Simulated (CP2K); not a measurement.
**PBE/DZVP-MOLOPT-SR-GTH (core potential) run of GeHF3 (SMILES [F][GeH]([F])[F])**

What is the energy change on altering one bond length of GeHF3 at PBE/DZVP-MOLOPT-SR-GTH (core potential)? 

The results are computed with CP2K 2026.2.

1 further run of the same task is left out (it didn't finish).

### 1 The molecule

GeHF3: 5 atoms, total charge 0, spin state singlet. SMILES: `[F][GeH]([F])[F]`. The shape is that of a PBE0-D4/def2-TZVP optimisation.

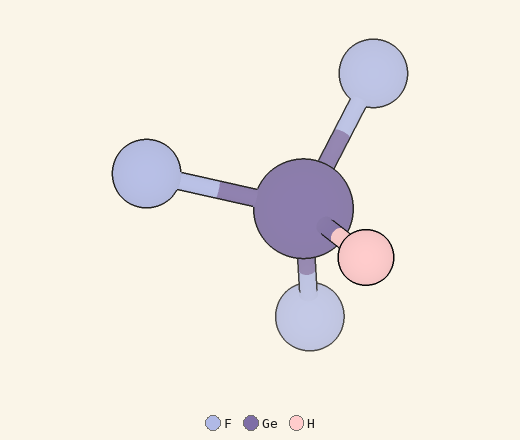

The structure, seen from a chosen angle (fluorine light blue, germanium purple, hydrogen pink).

### 2 The energy at PBE/DZVP-MOLOPT-SR-GTH (core potential)

The input, mol.inp:

```
&GLOBAL
   PROJECT_NAME mol
   RUN_TYPE ENERGY
   PRINT_LEVEL MEDIUM
&END GLOBAL

&FORCE_EVAL
   METHOD QS
   &DFT
      BASIS_SET_FILE_NAME BASIS_MOLOPT
      POTENTIAL_FILE_NAME GTH_POTENTIALS
      &QS
         METHOD GPW
         EPS_DEFAULT 1.0E-10
      &END QS
      &MGRID
         CUTOFF 400
         REL_CUTOFF 50
         NGRIDS 4
      &END MGRID
      &POISSON
         PERIODIC NONE
         POISSON_SOLVER WAVELET
      &END POISSON
      &SCF
         SCF_GUESS ATOMIC
         EPS_SCF 1.0E-06
         MAX_SCF 50
         &OT
            MINIMIZER DIIS
            PRECONDITIONER FULL_ALL
         &END OT
         &OUTER_SCF
            EPS_SCF 1.0E-06
            MAX_SCF 5
         &END OUTER_SCF
      &END SCF
      ! functional
      &XC
         &XC_FUNCTIONAL PBE
         &END XC_FUNCTIONAL
      &END XC
      &PRINT
         &MOMENTS
            PERIODIC F
            REFERENCE COM
            MAX_MOMENT 1
         &END MOMENTS
         &MO_CUBES
            NLUMO 1
            NHOMO -1
            WRITE_CUBE F
         &END MO_CUBES
         &HIRSHFELD OFF
         &END HIRSHFELD
      &END PRINT
   &END DFT
   ! structure
   &SUBSYS
      &CELL
         ABC 12.7 12.7 12.7
         PERIODIC NONE
      &END CELL
      &COORD
         UNIT bohr
         F     -0.4720536    -1.3872479     2.8024638
         Ge     0.1806578    -0.0164406    -0.0440306
         F     -1.2719747     2.8642579    -0.0213539
         F     -1.3381151    -1.7839015    -2.2752303
         H      2.9955939     0.1838704    -0.5398948
      &END COORD
      &TOPOLOGY
         &CENTER_COORDINATES
         &END CENTER_COORDINATES
      &END TOPOLOGY
      &KIND F
         BASIS_SET DZVP-MOLOPT-SR-GTH-q7
         POTENTIAL GTH-PBE-q7
      &END KIND
      &KIND Ge
         BASIS_SET DZVP-MOLOPT-SR-GTH-q4
         POTENTIAL GTH-PBE-q4
      &END KIND
      &KIND H
         BASIS_SET DZVP-MOLOPT-SR-GTH-q1
         POTENTIAL GTH-PBE-q1
      &END KIND
   &END SUBSYS
&END FORCE_EVAL
```

The run is started by

```bash
OMP_NUM_THREADS=1 cp2k.psmp mol.inp > mol.out
```

The program printed, shortened:

```text
CP2K| version string:                                       CP2K version 2026.2
[...]
 GLOBAL| Method name                                                        CP2K
[...]
 GLOBAL| Run type                                                         ENERGY
[...]
 DFT| Spin restricted Kohn-Sham (RKS) calculation                            RKS
 DFT| Multiplicity                                                             1
[...]
 DFT| Charge                                                                   0
[...]
 FUNCTIONAL| PBE:
 QS| Method:                                                                 GPW
[...]
 QS| Density cutoff [a.u.]:                                                200.0
[...]
 QS| Relative density cutoff [a.u.]:                                        25.0
[...]
                             - Atoms:                                          5
[...]
                             - Spherical basis functions:                     57
[...]
 Number of electrons:                                                         26
[...]
     1 OT DIIS     0.15E+00   10.3     0.21763998       -75.7819959185 -7.58E+01
[...]
    46 OT DIIS     0.15E+00    8.2     0.00000081       -77.3116304533 -1.94E-11
  *** SCF run converged in    46 steps ***
[...]
  Overlap energy of the core charge distribution:               0.00000164692668
  Self energy of the core charge distribution:               -202.70613632666542
  Core Hamiltonian energy:                                     56.88489324358829
  Hartree energy:                                              84.05804146597221
  Exchange-correlation energy:                                -15.54843048316476
  Total energy:                                               -77.31163045334299
[...]
                     Mulliken Population Analysis
 #  Atom  Element  Kind  Atomic population                           Net charge
       1     F        1          7.415556                             -0.415556
       2     Ge       2          2.846656                              1.153344
       3     F        1          7.415081                             -0.415081
       4     F        1          7.415419                             -0.415419
       5     H        3          0.907289                              0.092711
 # Total charge                             26.000000                  0.000000
[...]
  Dipole moment [Debye]
    X=  0.2635934E+01 Y=  0.1867131E+00 Z= -0.4644783E+00  Total=      2.6830488
[...]
 HOMO - LUMO gap [eV] :    8.135664
 ENERGY| Total FORCE_EVAL ( QS ) energy [hartree]            -77.311630453342985
[...]
```

It took 5.6 min on 1 thread of Intel Xeon Platinum 8375C at 2.90GHz (Ice Lake), shared host; peak memory 1.4 GiB.

### 3 The distorted shape, same level

The input, molecule.inp:

```
&FORCE_EVAL
   METHOD QS
   &DFT
      BASIS_SET_FILE_NAME BASIS_MOLOPT
      POTENTIAL_FILE_NAME GTH_POTENTIALS
      # Quickstep
      &QS
         METHOD GPW
         EPS_DEFAULT 1.0E-10
      &END QS
      # real-space grids
      &MGRID
         CUTOFF 400
         REL_CUTOFF 50
         NGRIDS 4
      &END MGRID
      # cluster boundary conditions
      &POISSON
         PERIODIC NONE
         POISSON_SOLVER WAVELET
      &END POISSON
      # self-consistent field
      &SCF
         SCF_GUESS ATOMIC
         EPS_SCF 1.0E-06
         MAX_SCF 80
         ADDED_MOS 5
         &DIAGONALIZATION
            ALGORITHM STANDARD
         &END DIAGONALIZATION
         &MIXING
            METHOD BROYDEN_MIXING
            ALPHA 0.3
            NBUFFER 8
         &END MIXING
      &END SCF
      &XC
         &XC_FUNCTIONAL PBE
         &END XC_FUNCTIONAL
      &END XC
      &PRINT
         &MOMENTS
            PERIODIC F
            REFERENCE COM
            MAX_MOMENT 1
         &END MOMENTS
         &MO ON
            ENERGIES T
            OCCUPATION_NUMBERS T
            NDIGITS 6
            &EACH
               QS_SCF 0
            &END EACH
            ADD_LAST NUMERIC
         &END MO
         &HIRSHFELD OFF
         &END HIRSHFELD
      &END PRINT
   &END DFT
   # atoms, cell and kinds
   &SUBSYS
      &CELL
         ABC 13.4 13.4 13.4
         PERIODIC NONE
      &END CELL
      &COORD
         F      5.838942     5.393742     8.420092
         Ge     6.357050     6.481858     6.160608
         F      5.588350     8.006258     6.172608
         F      5.553350     5.546558     4.979909
         H      7.846650     6.587858     5.898208
      &END COORD
      &KIND F
         BASIS_SET DZVP-MOLOPT-SR-GTH-q7
         POTENTIAL GTH-PBE-q7
      &END KIND
      &KIND Ge
         BASIS_SET DZVP-MOLOPT-SR-GTH-q4
         POTENTIAL GTH-PBE-q4
      &END KIND
      &KIND H
         BASIS_SET DZVP-MOLOPT-SR-GTH-q1
         POTENTIAL GTH-PBE-q1
      &END KIND
   &END SUBSYS
&END FORCE_EVAL

&GLOBAL
   PROJECT_NAME molecule
   RUN_TYPE ENERGY
   PRINT_LEVEL MEDIUM
&END GLOBAL
```

The run is started by

```bash
OMP_NUM_THREADS=1 cp2k.psmp -i molecule.inp -o molecule.out
```

The program printed, shortened:

```text
CP2K| version string:                                       CP2K version 2026.2
[...]
 GLOBAL| Method name                                                        CP2K
[...]
 GLOBAL| Run type                                                         ENERGY
[...]
 DFT| Spin restricted Kohn-Sham (RKS) calculation                            RKS
 DFT| Multiplicity                                                             1
[...]
 DFT| Charge                                                                   0
[...]
 FUNCTIONAL| PBE:
 QS| Method:                                                                 GPW
[...]
 QS| Density cutoff [a.u.]:                                                200.0
[...]
 QS| Relative density cutoff [a.u.]:                                        25.0
[...]
                             - Atoms:                                          5
[...]
                             - Spherical basis functions:                     57
[...]
 Number of electrons:                                                         26
[...]
     1 NoMix/Diag. 0.30E+00   14.1     0.81451125       -76.9026493985 -7.69E+01
[...]
    23 Broy./Diag. 0.30E+00   11.7     0.00000072       -77.2118954701  3.83E-06
  *** SCF run converged in    23 steps ***
[...]
  Overlap energy of the core charge distribution:               0.00000140003059
  Self energy of the core charge distribution:               -202.70613632666542
  Core Hamiltonian energy:                                     56.42220664987598
  Hartree energy:                                              84.46863523453158
  Exchange-correlation energy:                                -15.39660242782867
  Total energy:                                               -77.21189547005594
[...]
                     Mulliken Population Analysis
 #  Atom  Element  Kind  Atomic population                           Net charge
       1     F        1          7.473848                             -0.473848
       2     Ge       2          2.888155                              1.111845
       3     F        1          7.371682                             -0.371682
       4     F        1          7.372417                             -0.372417
       5     H        3          0.893897                              0.106103
 # Total charge                             26.000000                 -0.000000
[...]
 ENERGY| Total FORCE_EVAL ( QS ) energy [hartree]            -77.211895470055936
[...]
```

Wall time 4.2 min (1 thread of Intel Xeon Platinum 8375C at 2.90GHz (Ice Lake), shared host); peak memory 2.8 GiB.

### 4 Summary of results

At PBE/DZVP-MOLOPT-SR-GTH (core potential):

| quantity | value |
| --- | --- |
| first shape: total energy | -77.31163 Eh |
| first shape: dipole moment | 2.68 D |
| first shape: HOMO energy | -9.59 eV |
| first shape: LUMO energy | -1.45 eV |
| first shape: HOMO–LUMO gap | 8.14 eV |
| distorted shape: total energy | -77.21190 Eh |
| distorted shape: dipole moment | 4.92 D |
| distorted shape: HOMO energy | -7.20 eV |
| distorted shape: LUMO energy | -5.10 eV |
| distorted shape: HOMO–LUMO gap | 2.10 eV |
| energy change with the F1–Ge2 bond stretched from 1.707 to 2.561 Å | 2.714 eV |

What this shows: With the F1–Ge2 bond stretched from 1.707 to 2.561 Å the energy rises by 2.71 eV (63 kcal/mol). The first shape isn't relaxed at this level, so the change isn't measured from a minimum. A restricted reference can't describe the breaking bond well at this length.
